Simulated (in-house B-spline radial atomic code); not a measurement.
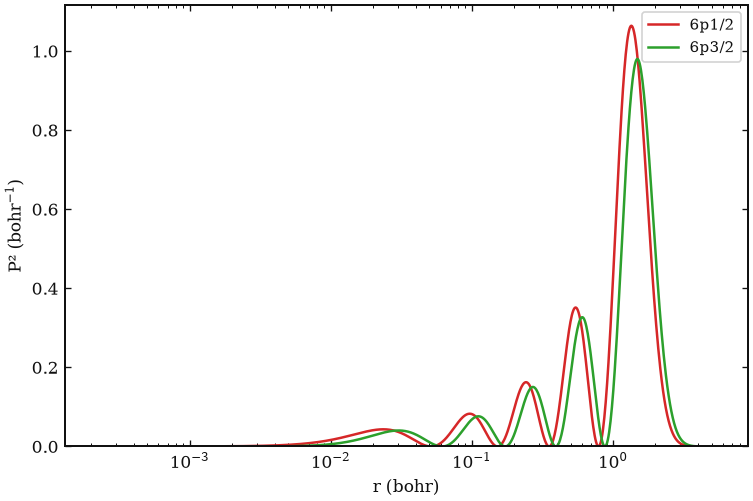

System: Np⁹⁺ (Z = 93, 84 electrons), configuration [Xe] 4f14 5d10 5f1 6s2 6p3 (open shells shared over both j by 2j + 1). Theory: Dirac-Coulomb CAM-B3LYP, spherical density, exact exchange averaged over the configuration, Fermi nucleus, basis-set limit (computed with an in-house B-spline radial code).

```
Z = 93
electrons = 84.0
configuration = [Xe] 4f14 5d10 5f1 6s2 6p3
hamiltonian = dirac
method = camb3lyp
spin_polarised = False
nucleus = fermi
rms_radius = 5.743554869145866
mass_number = 237
atomic_mass = 237.04817164
speed_of_light = 137.035999084
exact_exchange = averaged over the configuration
```

Launched within a batch that task.json describes:
```bash
python run_scf.py task.json out
```

The plot shows the radial probability densities P² (large components) of 6p1/2 and 6p3/2.

What does the plot show?

6p1/2: outer maximum at 1.35 bohr, ⟨r⟩ = 1.42 bohr, 4 nodes, eigenvalue −144.2 eV; 6p3/2: outer maximum at 1.49 bohr, ⟨r⟩ = 1.56 bohr, 4 nodes, eigenvalue −129.9 eV.

Timing: the calculation behind this took 6 s on one thread (processor not recorded).
